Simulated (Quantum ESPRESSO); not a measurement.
# GaN: electron bands

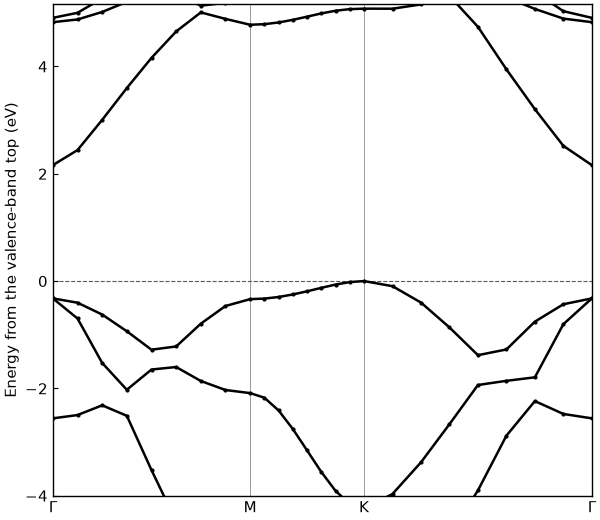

A single layer of GaN with a hexagonal cell, flat, a = 3.214 Å in the plane. The plot shows bands computed with PBE in Quantum ESPRESSO (a plane-wave cutoff of 1415 eV). Dots are the computed points. Zero is the top of the valence band.

On the lines shown, the highest filled state is at K, the lowest empty one at Γ. That makes an indirect gap of 2.16 eV. Vertical transitions start at 2.48 eV, at Γ. PBE as a rule gives too small a gap, so the measured one is probably larger.

Wall times in the study that this comes from, which may hold more runs than are used here (Quantum ESPRESSO's pw.x, PBE, GaN, 2 atoms, cutoff 104 Ry), all on 8 MPI ranks of Arm Neoverse V2, shared host:

| run | k-mesh | wall time |
| --- | --- | --- |
| SCF | 12×12×1 | 21 s |
| bands at fixed density | – | 5.9 s |

Each time is that of one step. Some steps read the files of earlier runs, which need not all be listed here.

[This study's Quantum ESPRESSO runs used version 7.5.]
